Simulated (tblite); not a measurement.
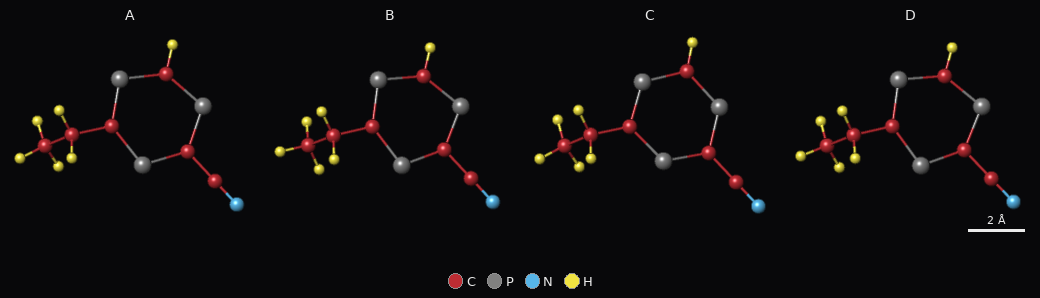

4 geometries from one relaxation of C6H6NP3, in shuffled order. Style: ball-and-stick. Shown face on.

Level of theory: GFN2-xTB geometry optimisation, gas phase in tblite 0.8.0. 

### Put them in the order of the run, from the start to the converged end.

C, A, D, B. They are steps 0, 4, 21, 56, at +173.1 kJ/mol, +31.4 kJ/mol, +1.62 kJ/mol relative to the last. After 56 geometry steps the energy has fallen by 173.1 kJ/mol. The largest move after the best rigid fit is that of an H atom, 0.37 Å. Largest moves by element: H 0.37 Å, N 0.25 Å, C 0.23 Å, P 0.20 Å. Some distances before and after: C–C 1.498 → 1.528 Å, C–H 1.116 → 1.089 Å, C–C 1.436 → 1.410 Å, C–N 1.173 → 1.149 Å. Among the angles between lasting bonds that change: P–C–P 116.6° → 134.4°, C–P–C 122.1° → 104.4°, P–C–P 118.3° → 135.8°. Cost: 0.68 s on 1 thread of Intel(R) Xeon(R) Platinum 8488C (shared host).
